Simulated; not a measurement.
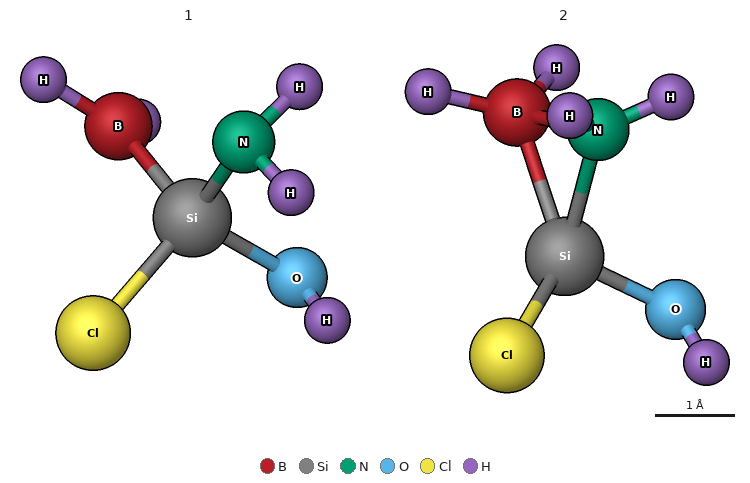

Two geometries of BSiNH₅OCl (coarse preliminary run), drawn at one scale. One is the start of a relaxation, the other its converged end. The picture is a ball-and-stick view, seen from a free direction.

Theory: RKS PBE-D4/def2-SVP. (force threshold 0.03 eV/Å; at most 200 steps)

### Which one is relaxed?

Structure 2 is the relaxed one. The start comes from a force field. The atom that moves furthest after the best rigid fit is an H atom (1.62 Å). By element the largest moves are H 1.62 Å, N 0.82 Å, Cl 0.67 Å, B 0.62 Å, Si 0.61 Å, O 0.41 Å. Among the contacts that change: B–N 2.991 → 1.637 Å, N–Si 1.778 → 1.922 Å, O–Si 1.789 → 1.674 Å, H–N 1.109 → 1.027 Å. Among the angles between lasting bonds that change: B–Si–N 108.3° → 49.9°, B–Si–O 108.5° → 126.0°, Si–N–H 106.5° → 121.2°. Over 22 accepted moves (24 points after the start) the energy falls by 27.2 kcal/mol. Largest force component: 2.2 eV/Å at the start, 0.021 eV/Å at the end. The line search rejected the trial steps at points 9, 22 of the run, counted from 0. Cost: 30 s on 4 threads of Arm Neoverse V2, with other jobs on the host.
